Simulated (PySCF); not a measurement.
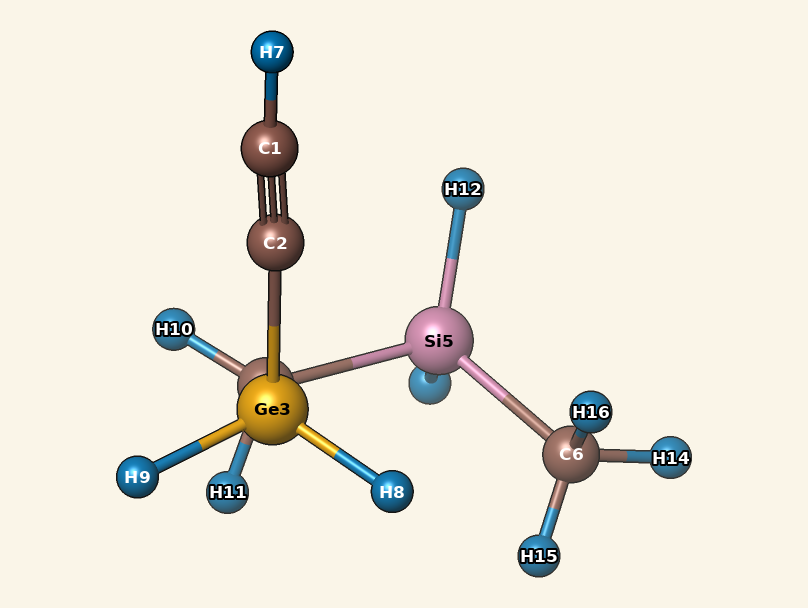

C4 lies behind Ge3. The molecule seen nearly along the Ge3–C4 bond, Ge3 in front. Distant atoms are faded towards the background colour. Geometry: a frame of a GFN2-xTB molecular-dynamics simulation, not a minimum.

**What is the torsion angle C2–Ge3–C4–Si5? The sign is positive where the front bond must turn clockwise to cover the back bond.**

79°, synclinal (gauche). The bonds about Ge3–C4 are staggered.

The PBE0/pcSseg-1 NMR shielding run behind this (16 atoms in its input) needed 73 s on one thread (processor not recorded).
